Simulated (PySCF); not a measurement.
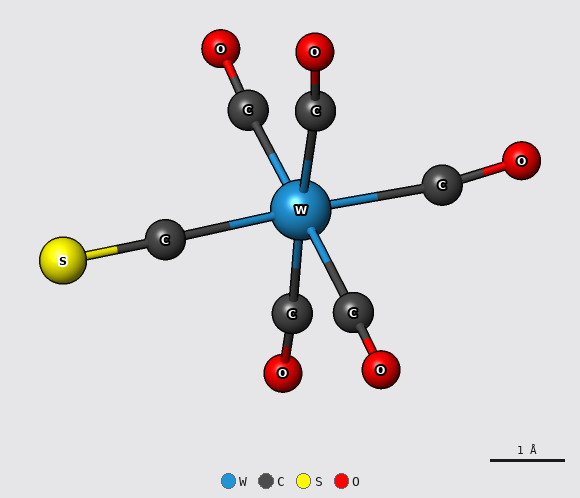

This is the input geometry for a relaxation of WC$_{6}$SO$_{5}$. The picture is a ball-and-stick view, seen at a tilt.

The start comes from GFN2-xTB. Its atoms were then displaced at random by about 0.03 Å.

Computed with PySCF 2.14.0, density-fitted response routines, PBE0-D3(BJ)/def2-SVP geometry optimisation, gas phase.

```xyz
13

W     0.0655   -0.0812   -0.0420
C    -0.0336   -0.0155    1.9722
S    -0.1125    0.0098    3.4861
C     0.1099    0.0126   -2.0788
O     0.0006   -0.0027   -3.2382
C     2.0030    0.0197   -0.0422
O     3.1806    0.0073   -0.0088
C    -1.9591    0.0025   -0.0554
O    -3.1480   -0.0029    0.0517
C    -0.0116    1.9981    0.0055
O    -0.0345    3.1333    0.0465
C     0.0325   -2.0120   -0.0249
O    -0.0622   -3.1213   -0.0493
```

> Where does the relaxation end?

The largest move after the best rigid fit is that of O13, 0.13 Å. By element the largest moves are O 0.13 Å, C 0.12 Å, W 0.10 Å, S 0.09 Å. Near-neighbour distances that change, for instance: W1–C12 1.931 → 2.076 Å, W1–C6 1.940 → 2.075 Å, W1–C4 2.039 → 2.105 Å, C8–O9 1.194 → 1.141 Å. Among the angles between lasting bonds that change: W1–C4–O5 172.6° → 179.9°, W1–C8–O9 173.9° → 179.0°, C2–W1–C4 175.2° → 179.8°. After 8 geometry steps the energy has fallen by 0.947 eV.

Step by step:

```csv
step,"E − E(0), eV"
0,0.0000
1,-0.8754
2,-0.9286
3,-0.9407
4,-0.9454
5,-0.9465
6,-0.9471
7,-0.9472
8,-0.9472
```

Final geometry:

```xyz
13

W     0.0044   -0.0039   -0.0443
C    -0.0164   -0.0164    1.9782
S    -0.0385   -0.0256    3.5266
C     0.0182    0.0113   -2.1491
O     0.0241    0.0213   -3.2899
C     2.0794   -0.0029   -0.0006
O     3.2198   -0.0029    0.0447
C    -2.0709   -0.0067   -0.0369
O    -3.2121   -0.0097   -0.0137
C     0.0032    2.0712   -0.0041
O     0.0014    3.2117    0.0391
C     0.0075   -2.0793   -0.0290
O     0.0106   -3.2203    0.0015
```

The end point in the same view:

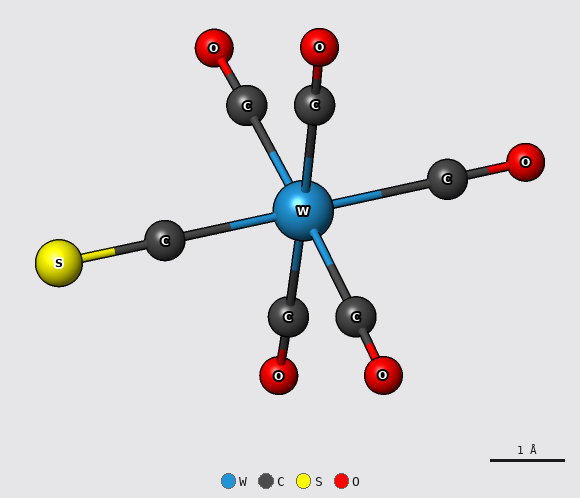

Timing: the PBE0-D3(BJ)/def2-SVP geometry optimisation behind this (13 atoms in its input) took 11 min (wall time) on one thread of AMD EPYC, with a peak memory of 1.1 GiB. The host was shared, so the time is rough.
